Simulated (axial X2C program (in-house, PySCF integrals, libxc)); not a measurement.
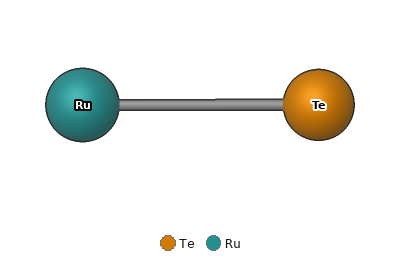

Figure 1. The molecule at the reference distance of 2.486 Å.

## Relativistic diatomic calculation for TeRu⁻

- system: TeRu⁻, single determinant with M_S = 3/2 and |Λ| = 2.
- method: PBE0, spin-free X2C-1e, Te dyall-av2z, Ru dyall-av2z (cores contracted) (axial X2C program (in-house, PySCF integrals, libxc))

**Input file**
```
{"zs": [52, 44], "q": -1, "bas": ["dyall-av2z", "dyall-av2z"], "levels": ["PBE0", "HF", "TPSSh", "r2SCAN"], "cc": false, "r0": 2.42, "npts": 10, "nst": 2, "ntry": 6, "thr": -0.35}
```

The line is the task of a batch: nuclear charges, charge, bases, the levels to run, a first guess of the distance and further settings. This report covers PBE0 without spin-orbit coupling. The log is that of the reference distance 2.486 Å, started from orbitals converged before.

The run was one of a batch that the task file lists, launched with:
```bash
python <driver script> task.json out
```

**Log**
```
spin-free X2C-1e  PBE0
basis functions 178  fitting functions 1061  grid points 5801
iter        total energy     max residual
   1     -11323.630912120     6.47e-05
   2     -11323.630912314     7.09e-05
   3     -11323.630912416     8.31e-05
   4     -11323.630912437     6.64e-05
   5     -11323.630912547     1.90e-05
   6     -11323.630912557     1.30e-05
   7     -11323.630912568     6.85e-06
   8     -11323.630912570     1.50e-06
converged
one-electron -16561.95802499  Coulomb 5063.32059372  exact exchange -76.83729767  xc functional -235.18653703  nuclear repulsion 487.03035341
```

**The points of the curve**

```csv
R (Å),E (hartree),"dipole (D; origin at the first atom, positive when the second is positive)",highest filled (eV),lowest empty (eV)
2.337,−11323.625916,−2.78,−0.27,1.79
2.411,−11323.630073,−2.58,−0.34,1.70
2.486,−11323.630913,−2.38,−0.42,1.61
2.573,−11323.628949,−2.15,−0.52,1.51
2.660,−11323.624870,−1.97,−0.62,1.40
```

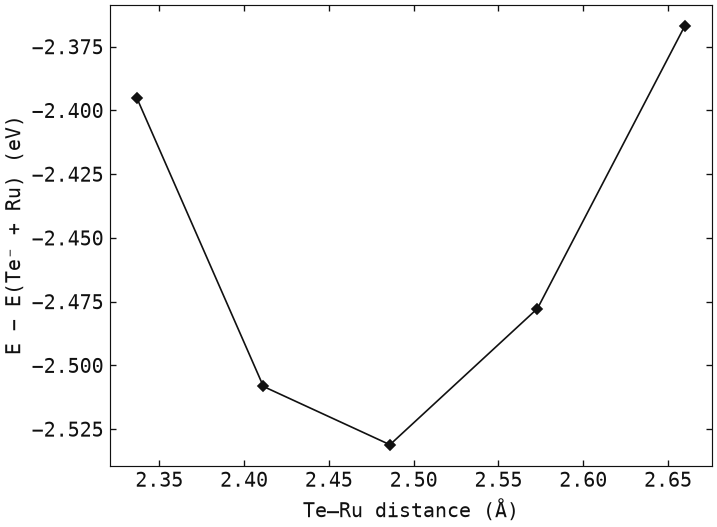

Figure 2. Energy at 5 bond lengths, for one set of occupations held fixed; the line joins the points. A polynomial of degree 3 through 5 points gives rₑ = 2.471 Å, ωₑ = 242.3 cm⁻¹ and Bₑ = 0.04834 cm⁻¹. The minimum lies 2.53 eV below Te⁻ + Ru, each computed as one determinant at the same level.

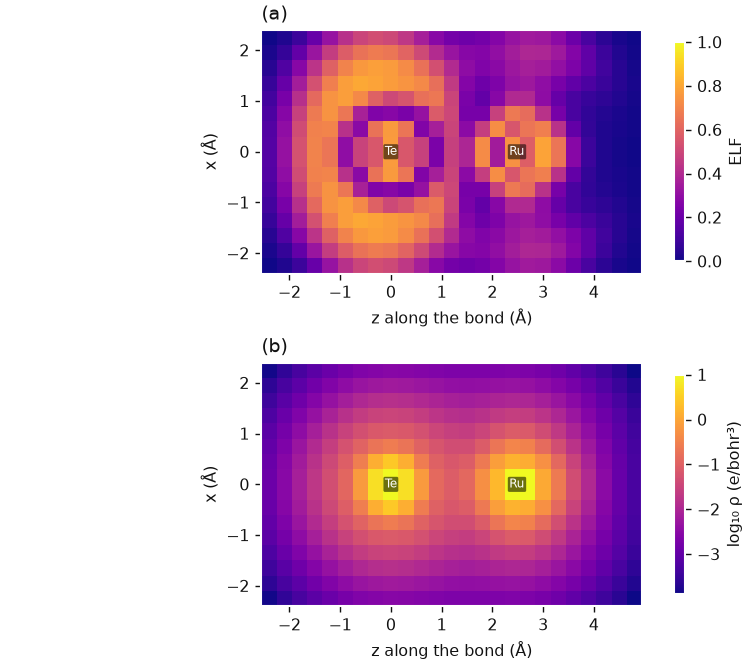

Figure 3. (a) electron localisation function; (b) electron density on a logarithmic scale, in a plane that holds the axis, at 2.49 Å, on points 0.3 Å apart (one half computed, the other mirrored); the structure near the nuclei is finer than these points.

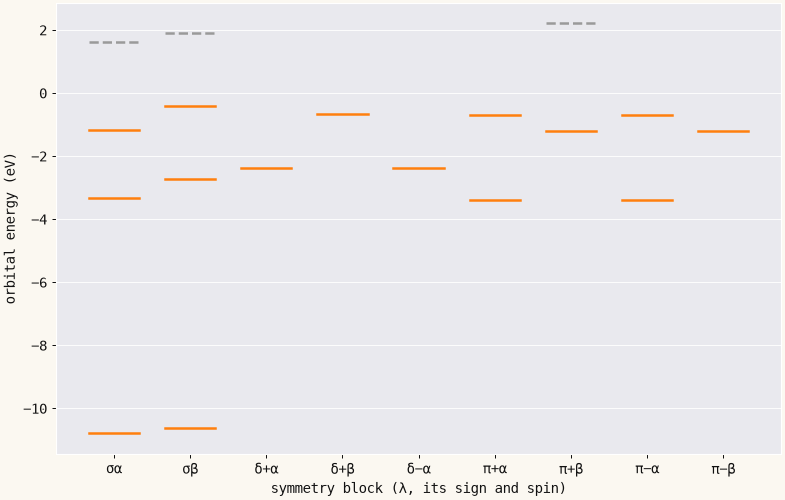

Figure 4. Orbital energies near the frontier at 2.49 Å, filled (solid) and empty (dashed); a label such as π−α means λ = −1 and α spin. The highest filled orbital (σβ; 44 % Ru d, 31 % Ru s) lies at −0.42 eV, the lowest empty one (σα; 38 % Ru p, 38 % Ru s) at 1.61 eV.

**Key numbers**

- outcome: converged
- bond length rₑ: 2.471 Å
- ωₑ: 242.3 cm⁻¹
- energy at the minimum: −11323.63096 hartree
- depth below the fragments: 2.53 eV
- largest ⟨S²⟩ along the curve: 3.79
- hardware: 1 thread of Arm Neoverse N1, 90 GiB of memory available, shared host
- wall time: 13 s
- peak memory: 0.42 GiB

**Notes**

Caveats: 5 of the 10 points asked for were kept.
